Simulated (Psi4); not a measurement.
**Single-point calculation, with input and output: SiO (charge +1)**

System: SiO, charge +1, multiplicity 2.
Method: CCSD/def2-TZVPPD, UHF (Psi4 1.11).

The run did not end well. The geometry is that of the parent species in another charge or spin state. The geometry comes from this level: PBE0-D4/def2-TZVP.

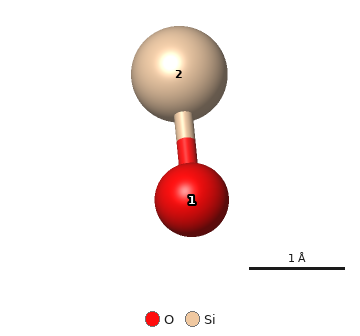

*The structure as given in the input (ball-and-stick view, seen at an oblique angle; atoms are numbered from 1 in the order of the input).*

## Input (calc.py)
```python
import psi4

psi4.set_memory('1600 MB')
psi4.set_num_threads(1)
psi4.set_output_file('output.dat', False)

m = psi4.geometry("""
1 2
O
Si 1 1.508728
symmetry c1
no_reorient
no_com
""")

psi4.set_options({
    'reference': 'uhf',
    'puream': True,
    'e_convergence': 1e-09,
    'd_convergence': 1e-08,
    'scf_type': 'pk',
    'num_frozen_docc': 6,
    'maxiter': 100,
    'soscf': True,
    'soscf_start_convergence': 0.001,
})

e, wfn = psi4.energy("ccsd/def2-TZVPPD", molecule=m, return_wfn=True)
print(f'total energy {e:.8f} hartree = {e * 27.211386:.5f} eV')
```

Machine: 1 thread of AMD EPYC (Zen 3), 24 GiB of memory available, shared host.

Launched with:
```bash
python calc.py
```

## What the program printed
```
Psi4 1.11 release

   => Loading Basis Set <=

    Name: DEF2-TZVPPD
    Role: ORBITAL
    Keyword: BASIS

         ---------------------------------------------------------
                                   SCF
                              UHF Reference
                        1 Threads,   1525 MiB Core
         ---------------------------------------------------------

  ==> Geometry <==

    Molecular point group: c1
    Full point group: C_inf_v

    Geometry (in Angstrom), charge = 1, multiplicity = 2:

       Center              X                  Y                   Z               Mass
    ------------   -----------------  -----------------  -----------------  -----------------
         O            0.000000000000     0.000000000000    -0.959922789422    15.994914619570
         SI           0.000000000000     0.000000000000     0.548805210578    27.976926534650

  Running in c1 symmetry.

  Rotational constants: A = ************  B =      0.72773  C =      0.72773 [cm^-1]
  Rotational constants: A = ************  B =  21816.64779  C =  21816.64779 [MHz]
  Nuclear repulsion =   39.283321841339195

  Charge       = 1
  Multiplicity = 2
  Electrons    = 21
  Nalpha       = 11
  Nbeta        = 10

  ==> Algorithm <==

  SCF Algorithm Type is PK.
  DIIS enabled.
  MOM disabled.
  Fractional occupation disabled.
  Guess Type is SAD.
  Energy threshold   = 1.00e-09
  Density threshold  = 1.00e-08
  Integral threshold = 1.00e-12

  ==> Primary Basis <==

  Basis Set: DEF2-TZVPPD
    Blend: DEF2-TZVPPD
    Number of shells: 30
    Number of basis functions: 88
    Number of Cartesian functions: 101
    Spherical Harmonics?: true
    Max angular momentum: 3

  ==> Integral Setup <==

  Using in-core PK algorithm.
   Calculation information:
      Number of atoms:                   2
      Number of AO shells:              30
      Number of primitives:             52
      Number of atomic orbitals:       101
      Number of basis functions:        88

      Integral cutoff                 1.00e-12
      Number of threads:                 1

  Performing in-core PK
  Using 15338972 doubles for integral storage.
  We computed 106462 shell quartets total.
  Whereas there are 108345 unique shell quartets.

  ==> DiskJK: Disk-Based J/K Matrices <==

    J tasked:                  Yes
    K tasked:                  Yes
    wK tasked:                  No
    Memory [MiB]:             1144
    Schwarz Cutoff:          1E-12

  Minimum eigenvalue in the overlap matrix is 5.3048660643E-04.
  Reciprocal condition number of the overlap matrix is 1.0148910512E-04.
    Using symmetric orthogonalization.

  ==> Pre-Iterations <==

  SCF Guess: Superposition of Atomic Densities via on-the-fly atomic UHF (no occupation information).

   -------------------------
    Irrep   Nso     Nmo
   -------------------------
     A         88      88
   -------------------------
    Total      88      88
   -------------------------

  ==> Iterations <==

                        Total Energy        Delta E     RMS |[F,P]|

   @UHF iter SAD:  -362.86848815306155   -3.62868e+02   0.00000e+00
   @UHF iter   1:  -363.23364272821033   -3.65155e-01   7.13317e-03 DIIS/ADIIS
   @UHF iter   2:  -363.09475928647680    1.38883e-01   1.02943e-02 DIIS/ADIIS
   @UHF iter   3:  -363.43363343642829   -3.38874e-01   6.37266e-04 DIIS/ADIIS
   @UHF iter   4:  -363.43835036611807   -4.71693e-03   3.81473e-04 SOSCF, nmicro=5
Did not take a SOSCF step, using normal convergence methods
   @UHF iter   5:  -361.78146718663578    1.65688e+00   1.74851e-02 DIIS/ADIIS
   @UHF iter   6:  -363.43828793859507   -1.65682e+00   3.90412e-04 DIIS/ADIIS
   @UHF iter   7:  -363.44101593968549   -2.72800e-03   3.64489e-04 SOSCF, nmicro=5
Did not take a SOSCF step, using normal convergence methods
   @UHF iter   8:  -361.90551628051162    1.53550e+00   1.67152e-02 DIIS/ADIIS
   @UHF iter   9:  -363.44077658927063   -1.53526e+00   3.26448e-04 DIIS/ADIIS
   @UHF iter  10:  -363.44238917042804   -1.61258e-03   3.18850e-04 SOSCF, nmicro=5
   @UHF iter  11:  -362.38258538095408    1.05980e+00   1.19635e-02 SOSCF, nmicro=5
   @UHF iter  12:  -362.48713644099684   -1.04551e-01   9.81806e-03 DIIS/ADIIS
   @UHF iter  13:  -363.44243272387058   -9.55296e-01   3.14134e-04 DIIS/ADIIS
   @UHF iter  14:  -363.44181080141163    6.21922e-04   3.29494e-04 SOSCF, nmicro=5
Did not take a SOSCF step, using normal convergence methods
   @UHF iter  15:  -362.36606863981655    1.07574e+00   1.24442e-02 DIIS/ADIIS
   @UHF iter  16:  -363.44179218393123   -1.07572e+00   3.10568e-04 DIIS/ADIIS
   @UHF iter  17:  -363.42920843809645    1.25837e-02   7.22391e-04 SOSCF, nmicro=5
   @UHF iter  18:  -363.44435870420523   -1.51503e-02   8.02170e-04 SOSCF, nmicro=5
   @UHF iter  19:  -363.43167948521210    1.26792e-02   1.65972e-03 SOSCF, nmicro=5
   @UHF iter  20:  -363.45814004722826   -2.64606e-02   2.97136e-04 DIIS/ADIIS
   @UHF iter  21:  -363.45900421669029   -8.64169e-04   6.11244e-05 SOSCF, nmicro=5
   @UHF iter  22:  -363.45918179791931   -1.77581e-04   2.22412e-05 SOSCF, nmicro=5
   @UHF iter  23:  -363.45918381137841   -2.01346e-06   2.10602e-06 SOSCF, nmicro=5
   @UHF iter  24:  -363.45918385150776   -4.01294e-08   4.87839e-07 SOSCF, nmicro=5
[... 66 lines of further cycles ...]
   @UHF iter  91:  -363.45706573449911    2.51233e-03   1.30707e-03 SOSCF, nmicro=5
   @UHF iter  92:  -363.46853250945890   -1.14668e-02   5.49063e-04 DIIS/ADIIS
   @UHF iter  93:  -363.45865484554588    9.87766e-03   1.28840e-04 SOSCF, nmicro=5
   @UHF iter  94:  -363.45940821786940   -7.53372e-04   1.43941e-04 SOSCF, nmicro=5
   @UHF iter  95:  -363.43480380174930    2.46044e-02   2.62169e-03 SOSCF, nmicro=5
   @UHF iter  96:  -363.47253351676335   -3.77297e-02   5.73028e-04 DIIS/ADIIS
   @UHF iter  97:  -363.45865015047889    1.38834e-02   1.36530e-04 SOSCF, nmicro=5
   @UHF iter  98:  -363.45942281352563   -7.72663e-04   1.56361e-04 SOSCF, nmicro=5
   @UHF iter  99:  -363.44466318644464    1.47596e-02   2.33629e-03 SOSCF, nmicro=5
   @UHF iter 100:  -363.47172352403675   -2.70603e-02   5.58374e-04 DIIS/ADIIS

PsiException: Could not converge SCF iterations in 100 iterations.

  Failed to converge.
```

## Standard output
```
Traceback (most recent call last):
  [frames left out]
psi4.driver.p4util.exceptions.SCFConvergenceError: Could not converge SCF iterations in 100 iterations.
```

## Outcome

- outcome: not converged
- wall time: 73 s
- peak memory: 0.32 GiB

## Diagnosis

The run did not converge: “psi4.driver.p4util.exceptions.SCFConvergenceError: Could not converge SCF iterations in 100 iterations.” Its last values are not results.
